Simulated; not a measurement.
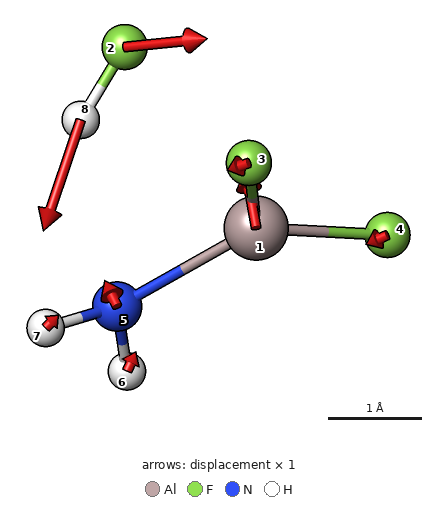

This is a relaxation of AlNH₃F₃. The starting structure is drawn; red arrows show the displacements, at their true length. The two geometries are superimposed by the best rigid fit.

The picture is a ball-and-stick view, seen at a tilt.

The run was meant to prepare an end point of a later path (reaction) calculation, from a guessed geometry; whether the relaxed structure still is that end point isn't judged here.

These are results of an electronic-structure code, RHF/6-31G*, not measurements. Settings: no spin polarisation; force threshold 0.03 eV/Å; at most 50 steps.

> Describe the change and its energy.

The atom that moves furthest after the best rigid fit is H8 (1.29 Å). Largest moves by element: H 1.29 Å, F 1.03 Å, Al 0.72 Å, N 0.37 Å. Some distances before and after: F2–H8 0.921 → 2.773 Å, N5–H8 2.255 → 1.006 Å, Al1–F2 2.879 → 1.646 Å, Al1–N5 1.863 → 2.028 Å. New bonds form, among them: Al1–F2 (2.88 → 1.65 Å), N5–H8 (2.25 → 1.01 Å). Bonds break, among them: F2–H8 (0.92 → 2.77 Å). Bond angles that change, for instance: F3–Al1–N5 120.0° → 100.7°, Al1–N5–H6 120.2° → 110.7°, F3–Al1–F4 120.2° → 116.6°. The energy falls by 268.6 kJ/mol in 16 accepted moves (17 points after the start). The largest force component goes from 1.6 to 0.016 eV/Å. The line search rejected the trial step at point 4 of the run, counted from 0. The run took 31 s on 1 thread of Arm Neoverse V1, with other jobs on the host, peak memory 0.15 GiB.

Limits of the set-up: the start holds two separate molecules, 2.3 Å apart at their closest, whose relative position is a soft coordinate and is computed without a dispersion correction; Hartree-Fock leaves out electron correlation.
